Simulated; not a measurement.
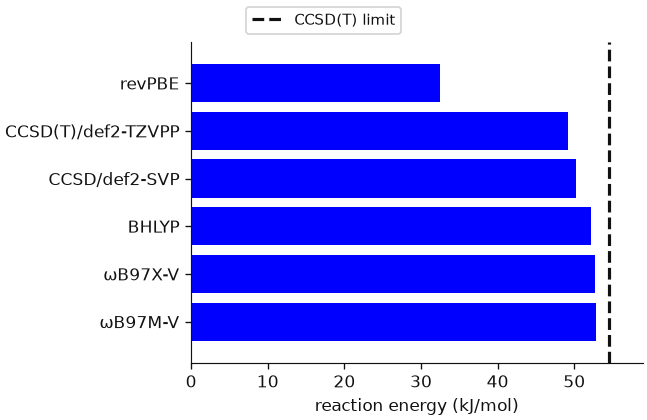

Electronic reaction energy of SnSi₂N₂H₈ ([NH2][Sn][N]([SiH3])[SiH3]) [singlet] + AgBr ([Br][Ag]) → SnNH₂Br ([NH2][Sn][Br]) [singlet] + AgSi₂NH₆ ([SiH3][N]([SiH3])[Ag]) (SMILES in brackets) at several levels (functionals in def2-TZVPP unless a basis is named), isolated molecules at PBE0-D4 triple-zeta geometries, minima by their frequencies, no zero-point or thermal terms. The line is frozen-core CCSD(T) at the basis limit (MP2 extrapolated from triple and quadruple zeta, plus CCSD(T) less MP2 in a smaller set). No dispersion term is added to revPBE and BHLYP. The distance of CCSD(T)/def2-TZVPP and CCSD/def2-SVP to the limit includes basis error. Core potentials past Kr. The limit lies 5.3 kJ/mol from CCSD(T)/def2-TZVPP, so the line itself is uncertain by a part of that.

Q: What range do the values span, the line included?

A: From 32.4 kJ/mol (revPBE) to 54.6 kJ/mol (CCSD(T) limit).

Q: Give the values.

A:
```csv
level,kJ/mol,less CCSD(T) limit
revPBE,32.4,−22.2
CCSD(T)/def2-TZVPP,49.2,−5.3
CCSD/def2-SVP,50.3,−4.3
BHLYP,52.1,−2.4
ωB97X-V,52.7,−1.9
ωB97M-V,52.8,−1.7
CCSD(T) limit,54.6,0.0
```

Known limits of this run: no scalar relativity up to krypton; outer-core shells are correlated without core-valence functions, which makes the correlated values less sure; spin-orbit coupling is left out, and with Sn it can shift these values; one conformer of each flexible molecule.
